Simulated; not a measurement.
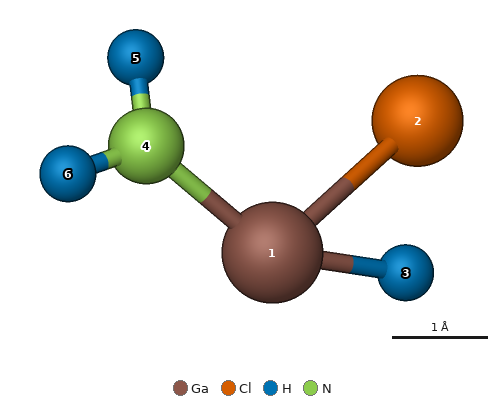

Figure 1. The input geometry (ball-and-stick view, seen at a tilt; atoms are numbered from 1 in the order of the input). Sticks mark near contacts. Bond lengths as drawn: Cl–Ga 2.56 Å, Ga–H 1.63 Å, Ga–N 1.82 Å and H–N 1.02 Å.

# Molecular dynamics of GaNH$_{3}$Cl (part 1 of 5)

System: GaNH$_{3}$Cl.
Method: RKS PBE/def2-SVP.

It belongs to a series of runs on one base structure; here: dynamics from the highest image of the converged band. Figures and captions count atoms from 1; the log counts them from 0 in places.

### The input
```yaml
crystal:
  periodic: [false, false, false]
  atoms:
    - { symbol: Ga, position_ang: [0.320832, 0.310573, -0.69427] }
    - { symbol: Cl, position_ang: [0.911486, -0.433424, 1.687274] }
    - { symbol: H, position_ang: [1.660205, 0.207473, 0.236452] }
    - { symbol: "N", position_ang: [-1.457023, -0.032875, -0.908277] }
    - { symbol: H, position_ang: [-2.040921, -0.309882, -0.113751] }
    - { symbol: H, position_ang: [-2.009479, 0.258135, -1.717226] }
basis:
  gaussian: { orbitals: def2-SVP }
hamiltonian:
  xc: pbe
md:
  timestep: 0.5
  n_steps: 200
  ensemble: nve
  temperature: 100.0
  initial_velocities: maxwell_boltzmann
  seed: 6823
```

Command:
```bash
dft run input.yaml --threads 1 --pin off --max-ram 2048MiB --backend cpu --events-out ev --progress --plain --runs-dir out
```

### The program's output
```
Engine: dft, aarch64-unknown-linux-gnu
Functional definition: PBE
  parameter kappa = 0.804
  parameter beta = 0.06672455060314922
  exchange = pbe_x(kappa = kappa, mu = beta*pi^2/3)
  correlation = pbe_c(beta = beta)
896 factors; their error is unknown
mean field evaluation 1: about -66403.0297 eV, gradient 7.0e1 eV
mean field evaluation 2: about -66341.7944 eV, gradient 1.5e2 eV
mean field evaluation 4: about -66410.6393 eV, gradient 2.5e1 eV
mean field evaluation 8: about -66412.7557 eV, gradient 2.3e-1 eV
mean field evaluation 16: about -66412.7097 eV, gradient 7.6e-4 eV
mean field -66412.70971886 eV, -2440.6220660166 hartree, gradient 3.8e-5 eV, S^2 0.000000; 0 other end points of the search recorded, 0 dependent functions left out
the calculation of the forces begins
reference -66412.70975226 eV, -2440.6220672439 hartree; 29, 29 occupied and 50, 50 virtual orbitals, 896 factors
md step     0: t =     0.00 fs  T =   100.0 K  F+E_penalty+E_count = -66412.70971886 eV  E_kin = 0.051704 eV  conserved = -66412.65801486 eV  (28 SCF iters)
these checks for a lower state are left out or cut short: starts, cluster_reference, orbital_swaps, neighbouring_geometries, increment
896 factors; their error is unknown
mean field -66412.70945585 eV, -2440.6220563513 hartree, gradient 1.6e-5 eV, S^2 0.000000; 0 other end points of the search recorded, 0 dependent functions left out
the calculation of the forces begins
reference -66412.70948927 eV, -2440.6220575793 hartree; 29, 29 occupied and 50, 50 virtual orbitals, 896 factors
md step     1: t =     0.50 fs  T =    99.5 K  F+E_penalty+E_count = -66412.70945585 eV  E_kin = 0.051443 eV  conserved = -66412.65801259 eV  (30 SCF iters)
[... from here on the SCF iterations and repeated set-up lines of each step are left out, up to the last step ...]
md step     2: t =     1.00 fs  T =    98.0 K  F+E_penalty+E_count = -66412.70865845 eV  E_kin = 0.050652 eV  conserved = -66412.65800656 eV  (30 SCF iters)
md step     3: t =     1.50 fs  T =    95.6 K  F+E_penalty+E_count = -66412.70742122 eV  E_kin = 0.049423 eV  conserved = -66412.65799843 eV  (30 SCF iters)
md step     4: t =     2.00 fs  T =    92.6 K  F+E_penalty+E_count = -66412.70587242 eV  E_kin = 0.047882 eV  conserved = -66412.65799018 eV  (29 SCF iters)
md step     5: t =     2.50 fs  T =    89.3 K  F+E_penalty+E_count = -66412.70414385 eV  E_kin = 0.046161 eV  conserved = -66412.65798318 eV  (30 SCF iters)
md step     6: t =     3.00 fs  T =    85.8 K  F+E_penalty+E_count = -66412.70234794 eV  E_kin = 0.044370 eV  conserved = -66412.65797802 eV  (29 SCF iters)
md step     7: t =     3.50 fs  T =    82.4 K  F+E_penalty+E_count = -66412.70056856 eV  E_kin = 0.042594 eV  conserved = -66412.65797435 eV  (30 SCF iters)
md step     8: t =     4.00 fs  T =    79.1 K  F+E_penalty+E_count = -66412.69886623 eV  E_kin = 0.040895 eV  conserved = -66412.65797122 eV  (30 SCF iters)
md step     9: t =     4.50 fs  T =    76.1 K  F+E_penalty+E_count = -66412.69729244 eV  E_kin = 0.039325 eV  conserved = -66412.65796757 eV  (31 SCF iters)
md step    10: t =     5.00 fs  T =    73.4 K  F+E_penalty+E_count = -66412.69590475 eV  E_kin = 0.037942 eV  conserved = -66412.65796322 eV  (31 SCF iters)
md step    11: t =     5.50 fs  T =    71.2 K  F+E_penalty+E_count = -66412.69477213 eV  E_kin = 0.036814 eV  conserved = -66412.65795855 eV  (30 SCF iters)
md step    12: t =     6.00 fs  T =    69.7 K  F+E_penalty+E_count = -66412.69396787 eV  E_kin = 0.036013 eV  conserved = -66412.65795480 eV  (31 SCF iters)
md step    13: t =     6.50 fs  T =    68.8 K  F+E_penalty+E_count = -66412.69354964 eV  E_kin = 0.035596 eV  conserved = -66412.65795358 eV  (31 SCF iters)
md step    14: t =     7.00 fs  T =    68.8 K  F+E_penalty+E_count = -66412.69353497 eV  E_kin = 0.035579 eV  conserved = -66412.65795610 eV  (30 SCF iters)
md step    15: t =     7.50 fs  T =    69.5 K  F+E_penalty+E_count = -66412.69388321 eV  E_kin = 0.035921 eV  conserved = -66412.65796244 eV  (31 SCF iters)
md step    16: t =     8.00 fs  T =    70.6 K  F+E_penalty+E_count = -66412.69449409 eV  E_kin = 0.036523 eV  conserved = -66412.65797148 eV  (31 SCF iters)
md step    17: t =     8.50 fs  T =    72.0 K  F+E_penalty+E_count = -66412.69522557 eV  E_kin = 0.037244 eV  conserved = -66412.65798116 eV  (31 SCF iters)
md step    18: t =     9.00 fs  T =    73.4 K  F+E_penalty+E_count = -66412.69592607 eV  E_kin = 0.037937 eV  conserved = -66412.65798934 eV  (29 SCF iters)
md step    19: t =     9.50 fs  T =    74.4 K  F+E_penalty+E_count = -66412.69646875 eV  E_kin = 0.038474 eV  conserved = -66412.65799431 eV  (31 SCF iters)
md step    20: t =    10.00 fs  T =    75.0 K  F+E_penalty+E_count = -66412.69677625 eV  E_kin = 0.038781 eV  conserved = -66412.65799572 eV  (30 SCF iters)
md step    21: t =    10.50 fs  T =    75.1 K  F+E_penalty+E_count = -66412.69682653 eV  E_kin = 0.038832 eV  conserved = -66412.65799438 eV  (30 SCF iters)
md step    22: t =    11.00 fs  T =    74.8 K  F+E_penalty+E_count = -66412.69664109 eV  E_kin = 0.038649 eV  conserved = -66412.65799203 eV  (30 SCF iters)
md step    23: t =    11.50 fs  T =    74.0 K  F+E_penalty+E_count = -66412.69626128 eV  E_kin = 0.038272 eV  conserved = -66412.65798947 eV  (30 SCF iters)
md step    24: t =    12.00 fs  T =    73.0 K  F+E_penalty+E_count = -66412.69572796 eV  E_kin = 0.037740 eV  conserved = -66412.65798767 eV  (30 SCF iters)
md step    25: t =    12.50 fs  T =    71.7 K  F+E_penalty+E_count = -66412.69506896 eV  E_kin = 0.037082 eV  conserved = -66412.65798649 eV  (30 SCF iters)
md step    26: t =    13.00 fs  T =    70.2 K  F+E_penalty+E_count = -66412.69430245 eV  E_kin = 0.036318 eV  conserved = -66412.65798488 eV  (30 SCF iters)
md step    27: t =    13.50 fs  T =    68.6 K  F+E_penalty+E_count = -66412.69345335 eV  E_kin = 0.035472 eV  conserved = -66412.65798146 eV  (30 SCF iters)
md step    28: t =    14.00 fs  T =    66.9 K  F+E_penalty+E_count = -66412.69257474 eV  E_kin = 0.034600 eV  conserved = -66412.65797524 eV  (30 SCF iters)
md step    29: t =    14.50 fs  T =    65.4 K  F+E_penalty+E_count = -66412.69176384 eV  E_kin = 0.033798 eV  conserved = -66412.65796608 eV  (30 SCF iters)
md step    30: t =    15.00 fs  T =    64.2 K  F+E_penalty+E_count = -66412.69116382 eV  E_kin = 0.033209 eV  conserved = -66412.65795490 eV  (30 SCF iters)
md step    31: t =    15.50 fs  T =    63.8 K  F+E_penalty+E_count = -66412.69094847 eV  E_kin = 0.033005 eV  conserved = -66412.65794377 eV  (30 SCF iters)
md step    32: t =    16.00 fs  T =    64.5 K  F+E_penalty+E_count = -66412.69129224 eV  E_kin = 0.033358 eV  conserved = -66412.65793464 eV  (30 SCF iters)
md step    33: t =    16.50 fs  T =    66.6 K  F+E_penalty+E_count = -66412.69233833 eV  E_kin = 0.034410 eV  conserved = -66412.65792862 eV  (30 SCF iters)
md step    34: t =    17.00 fs  T =    70.1 K  F+E_penalty+E_count = -66412.69417799 eV  E_kin = 0.036252 eV  conserved = -66412.65792648 eV  (30 SCF iters)
md step    35: t =    17.50 fs  T =    75.3 K  F+E_penalty+E_count = -66412.69684616 eV  E_kin = 0.038919 eV  conserved = -66412.65792672 eV  (30 SCF iters)
md step    36: t =    18.00 fs  T =    82.0 K  F+E_penalty+E_count = -66412.70034046 eV  E_kin = 0.042413 eV  conserved = -66412.65792756 eV  (30 SCF iters)
md step    37: t =    18.50 fs  T =    90.4 K  F+E_penalty+E_count = -66412.70464956 eV  E_kin = 0.046722 eV  conserved = -66412.65792721 eV  (30 SCF iters)
md step    38: t =    19.00 fs  T =   100.3 K  F+E_penalty+E_count = -66412.70978047 eV  E_kin = 0.051856 eV  conserved = -66412.65792479 eV  (29 SCF iters)
md step    39: t =    19.50 fs  T =   111.9 K  F+E_penalty+E_count = -66412.71577120 eV  E_kin = 0.057852 eV  conserved = -66412.65791917 eV  (30 SCF iters)
md step    40: t =    20.00 fs  T =   125.3 K  F+E_penalty+E_count = -66412.72269384 eV  E_kin = 0.064780 eV  conserved = -66412.65791399 eV  (30 SCF iters)
md step    41: t =    20.50 fs  T =   140.7 K  F+E_penalty+E_count = -66412.73063231 eV  E_kin = 0.072724 eV  conserved = -66412.65790862 eV  (30 SCF iters)
md step    42: t =    21.00 fs  T =   158.1 K  F+E_penalty+E_count = -66412.73967343 eV  E_kin = 0.081770 eV  conserved = -66412.65790379 eV  (30 SCF iters)
md step    43: t =    21.50 fs  T =   177.9 K  F+E_penalty+E_count = -66412.74989853 eV  E_kin = 0.092000 eV  conserved = -66412.65789886 eV  (30 SCF iters)
md step    44: t =    22.00 fs  T =   200.2 K  F+E_penalty+E_count = -66412.76139224 eV  E_kin = 0.103500 eV  conserved = -66412.65789250 eV  (30 SCF iters)
md step    45: t =    22.50 fs  T =   225.1 K  F+E_penalty+E_count = -66412.77426307 eV  E_kin = 0.116380 eV  conserved = -66412.65788295 eV  (30 SCF iters)
md step    46: t =    23.00 fs  T =   253.0 K  F+E_penalty+E_count = -66412.78867004 eV  E_kin = 0.130801 eV  conserved = -66412.65786900 eV  (30 SCF iters)
md step    47: t =    23.50 fs  T =   284.3 K  F+E_penalty+E_count = -66412.80484391 eV  E_kin = 0.146994 eV  conserved = -66412.65785005 eV  (30 SCF iters)
md step    48: t =    24.00 fs  T =   319.6 K  F+E_penalty+E_count = -66412.82309628 eV  E_kin = 0.165270 eV  conserved = -66412.65782671 eV  (30 SCF iters)
md step    49: t =    24.50 fs  T =   359.8 K  F+E_penalty+E_count = -66412.84381087 eV  E_kin = 0.186010 eV  conserved = -66412.65780065 eV  (30 SCF iters)
md step    50: t =    25.00 fs  T =   405.5 K  F+E_penalty+E_count = -66412.86741908 eV  E_kin = 0.209645 eV  conserved = -66412.65777398 eV  (30 SCF iters)
md step    51: t =    25.50 fs  T =   457.6 K  F+E_penalty+E_count = -66412.89436736 eV  E_kin = 0.236618 eV  conserved = -66412.65774914 eV  (29 SCF iters)
md step    52: t =    26.00 fs  T =   517.1 K  F+E_penalty+E_count = -66412.92508446 eV  E_kin = 0.267357 eV  conserved = -66412.65772772 eV  (28 SCF iters)
md step    53: t =    26.50 fs  T =   584.6 K  F+E_penalty+E_count = -66412.95995853 eV  E_kin = 0.302248 eV  conserved = -66412.65771060 eV  (29 SCF iters)
md step    54: t =    27.00 fs  T =   660.7 K  F+E_penalty+E_count = -66412.99932527 eV  E_kin = 0.341627 eV  conserved = -66412.65769846 eV  (29 SCF iters)
md step    55: t =    27.50 fs  T =   746.1 K  F+E_penalty+E_count = -66413.04346197 eV  E_kin = 0.385770 eV  conserved = -66412.65769225 eV  (29 SCF iters)
md step    56: t =    28.00 fs  T =   841.1 K  F+E_penalty+E_count = -66413.09257766 eV  E_kin = 0.434884 eV  conserved = -66412.65769372 eV  (29 SCF iters)
md step    57: t =    28.50 fs  T =   945.9 K  F+E_penalty+E_count = -66413.14679005 eV  E_kin = 0.489084 eV  conserved = -66412.65770598 eV  (29 SCF iters)
md step    58: t =    29.00 fs  T =  1060.6 K  F+E_penalty+E_count = -66413.20608452 eV  E_kin = 0.548352 eV  conserved = -66412.65773270 eV  (29 SCF iters)
md step    59: t =    29.50 fs  T =  1184.6 K  F+E_penalty+E_count = -66413.27026286 eV  E_kin = 0.612485 eV  conserved = -66412.65777758 eV  (29 SCF iters)
md step    60: t =    30.00 fs  T =  1317.2 K  F+E_penalty+E_count = -66413.33889248 eV  E_kin = 0.681049 eV  conserved = -66412.65784319 eV  (29 SCF iters)
md step    61: t =    30.50 fs  T =  1457.0 K  F+E_penalty+E_count = -66413.41126989 eV  E_kin = 0.753339 eV  conserved = -66412.65793061 eV  (29 SCF iters)
md step    62: t =    31.00 fs  T =  1602.1 K  F+E_penalty+E_count = -66413.48640864 eV  E_kin = 0.828371 eV  conserved = -66412.65803767 eV  (29 SCF iters)
md step    63: t =    31.50 fs  T =  1750.2 K  F+E_penalty+E_count = -66413.56306831 eV  E_kin = 0.904909 eV  conserved = -66412.65815901 eV  (29 SCF iters)
md step    64: t =    32.00 fs  T =  1898.4 K  F+E_penalty+E_count = -66413.63982396 eV  E_kin = 0.981535 eV  conserved = -66412.65828858 eV  (29 SCF iters)
md step    65: t =    32.50 fs  T =  2043.8 K  F+E_penalty+E_count = -66413.71515210 eV  E_kin = 1.056733 eV  conserved = -66412.65841924 eV  (29 SCF iters)
md step    66: t =    33.00 fs  T =  2183.6 K  F+E_penalty+E_count = -66413.78753198 eV  E_kin = 1.128990 eV  conserved = -66412.65854175 eV  (28 SCF iters)
md step    67: t =    33.50 fs  T =  2314.9 K  F+E_penalty+E_count = -66413.85555871 eV  E_kin = 1.196906 eV  conserved = -66412.65865258 eV  (29 SCF iters)
md step    68: t =    34.00 fs  T =  2435.5 K  F+E_penalty+E_count = -66413.91800879 eV  E_kin = 1.259264 eV  conserved = -66412.65874526 eV  (27 SCF iters)
md step    69: t =    34.50 fs  T =  2543.5 K  F+E_penalty+E_count = -66413.97389716 eV  E_kin = 1.315079 eV  conserved = -66412.65881797 eV  (27 SCF iters)
md step    70: t =    35.00 fs  T =  2637.4 K  F+E_penalty+E_count = -66414.02250870 eV  E_kin = 1.363640 eV  conserved = -66412.65886907 eV  (28 SCF iters)
md step    71: t =    35.50 fs  T =  2716.5 K  F+E_penalty+E_count = -66414.06341722 eV  E_kin = 1.404519 eV  conserved = -66412.65889812 eV  (28 SCF iters)
md step    72: t =    36.00 fs  T =  2780.4 K  F+E_penalty+E_count = -66414.09649105 eV  E_kin = 1.437585 eV  conserved = -66412.65890588 eV  (27 SCF iters)
md step    73: t =    36.50 fs  T =  2829.6 K  F+E_penalty+E_count = -66414.12188391 eV  E_kin = 1.462991 eV  conserved = -66412.65889328 eV  (27 SCF iters)
md step    74: t =    37.00 fs  T =  2864.7 K  F+E_penalty+E_count = -66414.14001926 eV  E_kin = 1.481156 eV  conserved = -66412.65886306 eV  (27 SCF iters)
md step    75: t =    37.50 fs  T =  2887.1 K  F+E_penalty+E_count = -66414.15155646 eV  E_kin = 1.492737 eV  conserved = -66412.65881934 eV  (27 SCF iters)
md step    76: t =    38.00 fs  T =  2898.3 K  F+E_penalty+E_count = -66414.15732975 eV  E_kin = 1.498562 eV  conserved = -66412.65876747 eV  (28 SCF iters)
md step    77: t =    38.50 fs  T =  2900.3 K  F+E_penalty+E_count = -66414.15826768 eV  E_kin = 1.499555 eV  conserved = -66412.65871308 eV  (27 SCF iters)
md step    78: t =    39.00 fs  T =  2894.6 K  F+E_penalty+E_count = -66414.15530636 eV  E_kin = 1.496645 eV  conserved = -66412.65866155 eV  (28 SCF iters)
md step    79: t =    39.50 fs  T =  2883.1 K  F+E_penalty+E_count = -66414.14931141 eV  E_kin = 1.490695 eV  conserved = -66412.65861629 eV  (27 SCF iters)
md step    80: t =    40.00 fs  T =  2867.2 K  F+E_penalty+E_count = -66414.14102505 eV  E_kin = 1.482446 eV  conserved = -66412.65857924 eV  (28 SCF iters)
md step    81: t =    40.50 fs  T =  2847.9 K  F+E_penalty+E_count = -66414.13104034 eV  E_kin = 1.472490 eV  conserved = -66412.65855050 eV  (29 SCF iters)
md step    82: t =    41.00 fs  T =  2826.2 K  F+E_penalty+E_count = -66414.11980301 eV  E_kin = 1.461274 eV  conserved = -66412.65852902 eV  (29 SCF iters)
md step    83: t =    41.50 fs  T =  2802.7 K  F+E_penalty+E_count = -66414.10762943 eV  E_kin = 1.449115 eV  conserved = -66412.65851428 eV  (29 SCF iters)
md step    84: t =    42.00 fs  T =  2777.8 K  F+E_penalty+E_count = -66414.09472318 eV  E_kin = 1.436219 eV  conserved = -66412.65850461 eV  (29 SCF iters)
md step    85: t =    42.50 fs  T =  2751.6 K  F+E_penalty+E_count = -66414.08119011 eV  E_kin = 1.422689 eV  conserved = -66412.65850088 eV  (29 SCF iters)
md step    86: t =    43.00 fs  T =  2724.2 K  F+E_penalty+E_count = -66414.06703343 eV  E_kin = 1.408530 eV  conserved = -66412.65850374 eV  (29 SCF iters)
md step    87: t =    43.50 fs  T =  2695.4 K  F+E_penalty+E_count = -66414.05214586 eV  E_kin = 1.393632 eV  conserved = -66412.65851351 eV  (28 SCF iters)
md step    88: t =    44.00 fs  T =  2664.7 K  F+E_penalty+E_count = -66414.03630300 eV  E_kin = 1.377773 eV  conserved = -66412.65853049 eV  (29 SCF iters)
md step    89: t =    44.50 fs  T =  2631.5 K  F+E_penalty+E_count = -66414.01916327 eV  E_kin = 1.360610 eV  conserved = -66412.65855294 eV  (29 SCF iters)
md step    90: t =    45.00 fs  T =  2595.0 K  F+E_penalty+E_count = -66414.00029111 eV  E_kin = 1.341712 eV  conserved = -66412.65857895 eV  (28 SCF iters)
md step    91: t =    45.50 fs  T =  2554.1 K  F+E_penalty+E_count = -66413.97919228 eV  E_kin = 1.320587 eV  conserved = -66412.65860530 eV  (29 SCF iters)
md step    92: t =    46.00 fs  T =  2508.0 K  F+E_penalty+E_count = -66413.95536349 eV  E_kin = 1.296735 eV  conserved = -66412.65862892 eV  (29 SCF iters)
md step    93: t =    46.50 fs  T =  2455.7 K  F+E_penalty+E_count = -66413.92834223 eV  E_kin = 1.269695 eV  conserved = -66412.65864746 eV  (29 SCF iters)
md step    94: t =    47.00 fs  T =  2396.5 K  F+E_penalty+E_count = -66413.89774530 eV  E_kin = 1.239086 eV  conserved = -66412.65865925 eV  (28 SCF iters)
md step    95: t =    47.50 fs  T =  2329.9 K  F+E_penalty+E_count = -66413.86329886 eV  E_kin = 1.204636 eV  conserved = -66412.65866309 eV  (29 SCF iters)
md step    96: t =    48.00 fs  T =  2255.5 K  F+E_penalty+E_count = -66413.82486277 eV  E_kin = 1.166206 eV  conserved = -66412.65865695 eV  (29 SCF iters)
md step    97: t =    48.50 fs  T =  2173.6 K  F+E_penalty+E_count = -66413.78245748 eV  E_kin = 1.123819 eV  conserved = -66412.65863872 eV  (29 SCF iters)
md step    98: t =    49.00 fs  T =  2084.3 K  F+E_penalty+E_count = -66413.73629779 eV  E_kin = 1.077692 eV  conserved = -66412.65860560 eV  (29 SCF iters)
md step    99: t =    49.50 fs  T =  1988.8 K  F+E_penalty+E_count = -66413.68683328 eV  E_kin = 1.028278 eV  conserved = -66412.65855565 eV  (28 SCF iters)
md step   100: t =    50.00 fs  T =  1888.2 K  F+E_penalty+E_count = -66413.63478086 eV  E_kin = 0.976293 eV  conserved = -66412.65848752 eV  (28 SCF iters)
md step   101: t =    50.50 fs  T =  1784.7 K  F+E_penalty+E_count = -66413.58114520 eV  E_kin = 0.922744 eV  conserved = -66412.65840093 eV  (28 SCF iters)
md step   102: t =    51.00 fs  T =  1680.6 K  F+E_penalty+E_count = -66413.52722114 eV  E_kin = 0.868921 eV  conserved = -66412.65830027 eV  (28 SCF iters)
md step   103: t =    51.50 fs  T =  1578.9 K  F+E_penalty+E_count = -66413.47455513 eV  E_kin = 0.816367 eV  conserved = -66412.65818860 eV  (28 SCF iters)
md step   104: t =    52.00 fs  T =  1483.1 K  F+E_penalty+E_count = -66413.42488606 eV  E_kin = 0.766814 eV  conserved = -66412.65807239 eV  (28 SCF iters)
md step   105: t =    52.50 fs  T =  1396.6 K  F+E_penalty+E_count = -66413.38005312 eV  E_kin = 0.722096 eV  conserved = -66412.65795752 eV  (27 SCF iters)
md step   106: t =    53.00 fs  T =  1323.0 K  F+E_penalty+E_count = -66413.34189121 eV  E_kin = 0.684039 eV  conserved = -66412.65785196 eV  (28 SCF iters)
md step   107: t =    53.50 fs  T =  1265.6 K  F+E_penalty+E_count = -66413.31210705 eV  E_kin = 0.654344 eV  conserved = -66412.65776305 eV  (28 SCF iters)
md step   108: t =    54.00 fs  T =  1227.1 K  F+E_penalty+E_count = -66413.29215145 eV  E_kin = 0.634452 eV  conserved = -66412.65769952 eV  (28 SCF iters)
md step   109: t =    54.50 fs  T =  1209.6 K  F+E_penalty+E_count = -66413.28308370 eV  E_kin = 0.625415 eV  conserved = -66412.65766821 eV  (28 SCF iters)
md step   110: t =    55.00 fs  T =  1214.2 K  F+E_penalty+E_count = -66413.28544711 eV  E_kin = 0.627771 eV  conserved = -66412.65767578 eV  (29 SCF iters)
md step   111: t =    55.50 fs  T =  1240.6 K  F+E_penalty+E_count = -66413.29916027 eV  E_kin = 0.641434 eV  conserved = -66412.65772656 eV  (29 SCF iters)
md step   112: t =    56.00 fs  T =  1287.4 K  F+E_penalty+E_count = -66413.32344758 eV  E_kin = 0.665626 eV  conserved = -66412.65782150 eV  (29 SCF iters)
md step   113: t =    56.50 fs  T =  1351.7 K  F+E_penalty+E_count = -66413.35682824 eV  E_kin = 0.698871 eV  conserved = -66412.65795689 eV  (28 SCF iters)
```

The PBE/def2-SVP dynamics run behind this (6 atoms in its input) needed 6.1 min on one thread of Arm Neoverse V2, with a peak memory of 0.15 GiB. The host was shared with other jobs. The program was a development build.
